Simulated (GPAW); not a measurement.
**CuNH$_{4}$: property calculation**

- system: CuNH$_{4}$ (Cu(NH3)H)
- method: revPBE/real-space grid, RKS, scalar-relativistic datasets (GPAW 26.7.0)

The geometry comes from this level: GFN2-xTB.

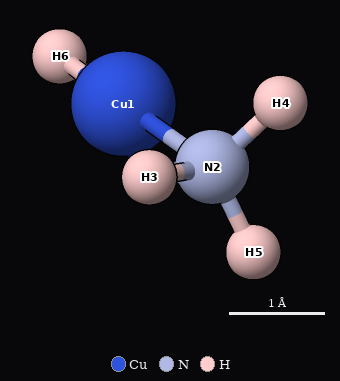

Figure 1. The structure (ball-and-stick view, seen at an oblique angle; atoms are numbered from 1 in the order of the input). Sticks mark near contacts. Bond lengths as drawn: Cu–H 1.45 Å, Cu–N 1.97 Å and H–N 1.02 Å.

Results in brief:

| quantity | value |
| --- | --- |
| outcome | converged |
| energy relative to the program's reference atoms | −24.7613 eV |
| largest force | 5.485 eV/Å |
| HOMO | −4.55 eV |
| LUMO | −1.36 eV |
| dipole moment | 6.13 D |
| hardware | 1 thread of Intel Xeon @ 2.50GHz (Skylake/Cascade Lake), 189 GiB of memory available, shared host |
| wall time | 32 s |
| peak memory | 0.31 GiB |

Remarks:

On so coarse a grid the energy depends on the position of the molecule, which gives spurious forces.

The input (run.py):
```python
import numpy as np
from ase.io import read
from ase.units import Debye
from gpaw import GPAW

# Atomic positions
atoms = read("molecule.xyz")
atoms.center(vacuum=4.5)

# Ground state
calc = GPAW(mode="fd",
            h=0.25,
            xc="revPBE",
            occupations={"name": "fermi-dirac", "width": 0.01},
            maxiter=100,
            symmetry="off",
            txt="-")
atoms.calc = calc

energy = atoms.get_potential_energy()
print(f"Energy                  {energy:.5f} eV")
forces = atoms.get_forces()
print("Forces (eV/Ang)")
for symbol, f in zip(atoms.symbols, forces):
    print(f'{symbol:2} {f[0]:9.4f} {f[1]:9.4f} {f[2]:9.4f}')
dipole = atoms.get_dipole_moment() / Debye
print(f"Dipole                  {np.linalg.norm(dipole):.3f} D")
homo, lumo = calc.get_homo_lumo()
print(f"HOMO: {homo:.3f} eV")
print(f"LUMO: {lumo:.3f} eV")
print(f"Gap: {lumo - homo:.3f} eV")
```

File molecule.xyz:
```
6

Cu    -0.012740     0.006930    -1.240190
N      0.000760    -0.001200     0.729060
H     -0.413680     0.860500     1.078460
H      0.964450    -0.071390     1.049950
H     -0.532190    -0.799250     1.068800
H     -0.006600     0.004410    -2.686070
```

Run as:
```bash
python3 run.py
```

Output:
```
__  _  _
 | _ |_)|_||  |
 |__||  | ||/\| - 26.7.0

units:  Angstrom and eV
cores:  1
OpenMP: False

Versions:
  Python: 3.12.14
  ASE:    3.29.0
  Numpy:  2.5.5
  Scipy:  1.18.1
  Libxc:  7.0.0

Input parameters:
  mode=FD(),
  h=0.25,
  maxiter=100,
  occupations=Occupations(name='fermi-dirac', width=0.01),
  symmetry=Symmetry(point_group=False, time_reversal=False),
  xc=XC(name='revPBE')

Diagonalizing LCAO Hamiltonian
Converting LCAO to fd mode
        .-------------------------.
       /|                         |
      / |                         |
     /  |                         |
    /   |                         |
   /    |                         |
  /     |                         |
 *      |                         |
 |      |                         |
 |      |       H  H              |
 |      |      H N                |
 |      |                         |
 |      |        Cu               |
 |      |                         |
 |      |        H                |
 |      |                         |
 |      .-------------------------.
 |     /                         /
 |    /                         /
 |   /                         /
 |  /                         /
 | /                         /
 |/                         /
 *-------------------------*

Atoms  # Å, Bohr magnetons
|   | symbol |        x |        y |        z |    initial magnetic moments |
|---|--------|----------|----------|----------|-----------------------------|
| 0 |     Cu | 5.019450 | 5.306180 | 5.945880 | ( 0.0000,  0.0000,  0.0000) |
| 1 |      N | 5.032950 | 5.298050 | 7.915130 | ( 0.0000,  0.0000,  0.0000) |
| 2 |      H | 4.618510 | 6.159750 | 8.264530 | ( 0.0000,  0.0000,  0.0000) |
| 3 |      H | 5.996640 | 5.227860 | 8.236020 | ( 0.0000,  0.0000,  0.0000) |
| 4 |      H | 4.500000 | 4.500000 | 8.254870 | ( 0.0000,  0.0000,  0.0000) |
| 5 |      H | 5.025590 | 5.303660 | 4.500000 | ( 0.0000,  0.0000,  0.0000) |

Unit cell  # Å
| periodic |         x |         y |         z |   lengths |    angles |
|----------|-----------|-----------|-----------|-----------|-----------|
|       no | 10.496640 |  0.000000 |  0.000000 | 10.496640 | 90.000000 |
|       no |  0.000000 | 10.659750 |  0.000000 | 10.659750 | 90.000000 |
|       no |  0.000000 |  0.000000 | 12.764530 | 12.764530 | 90.000000 |

Number of symmetries: 1
Symmetry operations  # r_c * U_cc + t_c -> r_c
|   | kind |            matrix            |
|---|------|------------------------------|
| 0 |  E   |  1, 0, 0,  0, 1, 0,  0, 0, 1 |

BZ-sampling:
  Number of BZ points: 1
  Number of IBZ points: 1

  Monkhorst-Pack size: [1, 1, 1]
  Monkhorst-Pack shift: [0, 0, 0]

K-points  # in reciprocal-cell coordinates
|   |                                coordinates |     weight |
|---|--------------------------------------------|------------|
| 0 | (  0.00000000,   0.00000000,   0.00000000) | 1.00000000 |

Uniform wave function grid shape: (np.int64(39), np.int64(43), np.int64(51))
Spin-components: 1 (collinear spins)
Bands:           16
Projectors:      23
Spin-degeneracy: 2
Datatype:        float64

  Storage: CPU
  Wave functions: 10_947_456 bytes (10_947_456 per core)

Parallelization:
  kpt:    1
  domain: 1
  band:   1

Density:
  Valence electrons: 20.0
  Components: 1
  Grid points: [40 44 52]
  Charge: 0.0  # |e|

Potential:
  Grid points: [40 44 52]

species:
  Cu:
    name:    Copper
    Z:       29.0
    valence: 11
    core:    18
    charge:  0.0  # [|e|]
    file:    Cu.revPBE.gz
    compensation charges:
      type: gauss
      rc: 0.33  # [Å]
      lmax: 2
    cutoffs:
      filter: 2.06  # [Å]
      core: 2.43  # [Å]
    projectors
    | kind |    occ | energy [eV] | rcut [Å] |
    |------|--------|-------------|----------|
    |   4s |  1.000 |      -4.507 |    1.164 |
    |   4p |  0.000 |      -0.684 |    1.164 |
    |   3d | 10.000 |      -4.958 |    1.058 |
    |    s |        |      22.704 |    1.164 |
    |    p |        |      26.527 |    1.164 |
    |    d |        |      22.253 |    1.058 |

    Using partial waves for Cu as LCAO basis

  N:
    name:    Nitrogen
    Z:       7.0
    valence: 5
    core:    2
    charge:  0.0  # [|e|]
    file:    N.revPBE.gz
    compensation charges:
      type: gauss
      rc: 0.18  # [Å]
      lmax: 2
    cutoffs:
      filter: 1.11  # [Å]
      core: 0.96  # [Å]
    projectors
    | kind |    occ | energy [eV] | rcut [Å] |
    |------|--------|-------------|----------|
    |   2s |  2.000 |     -18.619 |    0.603 |
    |   2p |  3.000 |      -7.035 |    0.529 |
    |    s |        |       8.592 |    0.603 |
    |    p |        |      20.177 |    0.529 |
    |    d |        |       0.000 |    0.577 |

    Using partial waves for N as LCAO basis

  H:
    name:    Hydrogen
    Z:       1.0
    valence: 1
    core:    0
    charge:  0.0  # [|e|]
    file:    H.revPBE.gz
    compensation charges:
      type: gauss
      rc: 0.15  # [Å]
      lmax: 2
    cutoffs:
      filter: 0.85  # [Å]
      core: 0.53  # [Å]
    projectors
    | kind |    occ | energy [eV] | rcut [Å] |
    |------|--------|-------------|----------|
    |   1s |  1.000 |      -6.547 |    0.476 |
    |    s |        |      20.664 |    0.476 |
    |    p |        |       0.000 |    0.476 |

    Using partial waves for H as LCAO basis

Reference energy: -46559.321643  # eV

eigensolver:
  PPCG
  Converge bands: occupied
  niter=2

density mixing:
  MSR1-Mixer
  Pratt-step length: 0.05
  Maximum mixing coefficient: 0.75
  Old densities: 10
  SVD Regularization: 0.005
  Good broyden scale: 1.0
  Trust region scale: 1.0
  Backstep threshold: 4.0
  History deletion threshold: 6.0
  Fourier metric: weight=20.0, sigma=0.015

occupation numbers:
  Fermi-Dirac:
    width: 0.0100  # eV

FastPoissonSolver using
    Stencil: 6*3+1=19 point O(h^6) finite-difference Laplacian
    FFT axes: []
    FST axes: [np.int64(0), np.int64(1), np.int64(2)]

xc functional:
  name: revPBE with 2 nearest neighbor stencil
interpolation: tri-quintic # 5. degree polynomial

Initialization done in: 3.068 s

convergence criteria:
- Maximum [total energy] change in last 3 cyles: 0.0005 eV / valence electron
- Maximum integral of absolute [dens]ity change: 0.0001 electrons / valence electron
- Maximum integral of absolute [eigenst]ate change: 4e-08 eV^2 / valence electron
maximum number of iterations: 100

SCF iterations
|iter     |     time |      energy | eigst |  dens |
|---------|----------|-------------|-------|-------|
|iter:   1| 00:00:04 |  -27.896110 | +1.02 |       |
|iter:   2| 00:00:06 |  -27.327064 | -0.22 | -0.76 |
|iter:   3| 00:00:08 |  -24.891511 | +0.01 | -0.81 |
|iter:   4| 00:00:09 |  -24.837710 | -0.39 | -1.23 |
|iter:   5| 00:00:12 |  -24.765944 | -0.98 | -1.52 |
|iter:   6| 00:00:14 |  -24.761170 | -2.05 | -1.71 |
|iter:   7| 00:00:16 |  -24.761198c| -2.88 | -2.39 |
|iter:   8| 00:00:17 |  -24.761279c| -3.86 | -2.91 |
|iter:   9| 00:00:19 |  -24.761286c| -4.56 | -3.64 |
|iter:  10| 00:00:21 |  -24.761288c| -5.23 | -4.13c|
|iter:  11| 00:00:23 |  -24.761288c| -5.69 | -4.71c|
|iter:  12| 00:00:25 |  -24.761288c| -6.22 | -4.97c|
|iter:  13| 00:00:26 |  -24.761288c| -6.68 | -5.44c|
|iter:  14| 00:00:28 |  -24.761288c| -7.13 | -5.64c|
|iter:  15| 00:00:30 |  -24.761288c| -7.45c| -6.00c|

Converged in 15 steps
SCF loop duration: 26.471 s (1.765 s/step)
Energy contributions relative to reference atoms: (reference = -46559.321643)

Energy contributions:
  Kinetic:          14.006493
  Coulomb:         -21.478954
  Zero:              1.436650
  External:          0.000000
  Xc:              -18.725478
  Entropy:          -0.000000
  Spinorbit:         0.000000
  ----------------------------
  Free energy:     -24.761288
  Extrapolated:    -24.761288

dipole moment: (0.001312, -0.002200, 1.275715)  # |e|*Ang

Fermi level: -2.845
Eigenvalues  # (at kpt = [0.000, 0.000, 0.000])
| band index |      eig [eV] | occ [0-2] |
|------------|---------------|-----------|
|          0 |       -23.044 |     2.000 |
|        ... |               |           |
|          2 |       -13.300 |     2.000 |
|          3 |        -9.754 |     2.000 |
|          4 |        -6.273 |     2.000 |
|          5 |        -4.932 |     2.000 |
|          6 |        -4.928 |     2.000 |
|          7 |        -4.762 |     2.000 |
|          8 |        -4.737 |     2.000 |
|          9 |        -4.547 |     2.000 |
|         10 |        -1.359 |     0.000 |
|         11 |        -0.204 |     0.000 |
|         12 |        -0.195 |     0.000 |
|         13 |         0.617 |     0.000 |
|         14 |         0.633 |     0.000 |
|         15 |         1.010 |     0.000 |

Gap: 3.188 eV
Transition (v -> c):
  (s=0, k=0, n=9, [0.00, 0.00, 0.00]) -> (s=0, k=0, n=10, [0.00, 0.00, 0.00])
No difference between direct/indirect transitions
vacuum-level: 0.000  # V
Energy                  -24.76129 eV

Forces  # eV/Ang
|        x |        y |        z |
|----------|----------|----------|
|  0.10859 | -0.02527 |  0.49983 |  # Cu   0
|  5.33525 | -0.66819 | -1.08175 |  # N    1
|  0.92872 | -0.29373 |  0.39903 |  # H    2
| -0.62703 |  0.17544 |  0.29262 |  # H    3
|  0.76884 |  0.14439 |  0.37250 |  # H    4
|  0.84476 | -0.27974 | -0.81448 |  # H    5

Force computation time: 0.093  # s
Forces (eV/Ang)
Cu    0.1086   -0.0253    0.4998
N     5.3353   -0.6682   -1.0818
H     0.9287   -0.2937    0.3990
H    -0.6270    0.1754    0.2926
H     0.7688    0.1444    0.3725
H     0.8448   -0.2797   -0.8145
Dipole                  6.128 D
HOMO: -4.547 eV
LUMO: -1.359 eV
Gap: 3.188 eV
```

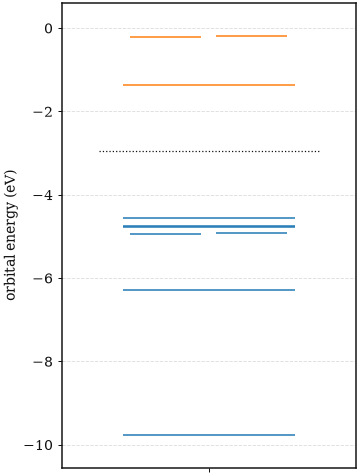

Figure 2. Orbital energies near the frontier; the dotted line parts filled from empty levels, and levels within 0.02 eV of each other stand side by side. Highest filled −4.55 eV, lowest empty −1.36 eV, 3.19 eV apart.
